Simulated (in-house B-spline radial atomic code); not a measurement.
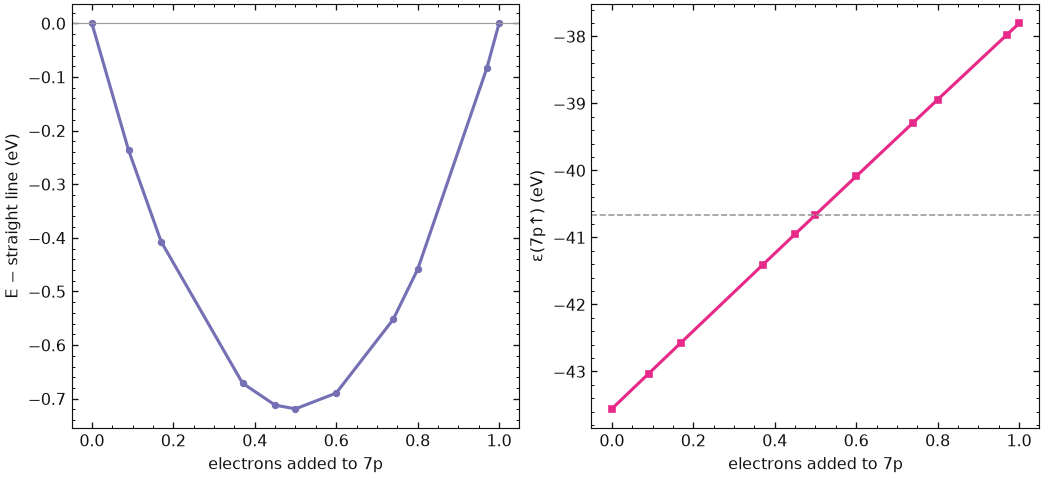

Theory: scalar-relativistic (spin-free one-electron X2C) Hartree-Fock (fractional occupations), spin-polarised, spherical fractional occupations, Fermi nucleus, basis-set limit (computed with an in-house B-spline radial code). The occupation of the 7p shell is varied from Og⁴⁺ ([Rn] 5f14 6d10 7s2 7p2 (high spin)) to Og³⁺ ([Rn] 5f14 6d10 7s2 7p3 (high spin)), with spherical fractional occupations. The plot shows the total energy less the straight line between the end points, and the eigenvalue of 7p↑ (the dashed line is minus the energy to take the whole electron out).

**What does the shape say about the method?**

The curve is convex (below the straight line), with the largest deviation among the points computed, −0.72 eV, at 0.5. The end points differ by 40.7 eV, the energy to take the electron out. The eigenvalue, which is the slope of the energy (Janak's theorem), moves from −43.6 eV at 0 to −37.8 eV at 1; for a straight line it would stay constant, and a parabola would sag by an eighth of this change, scaled to a whole electron, 0.72 eV. Hartree-Fock is convex here because the fraction is spread over the degenerate orbitals of the shell. Exact exchange at spherical fractional occupations leaves self-interaction in partly filled shells, which adds to the curvature.

Time and hardware: 11 timed runs behind this took 0.3 to 0.33 s of wall time each (median 0.32 s), on one thread (processor not recorded).
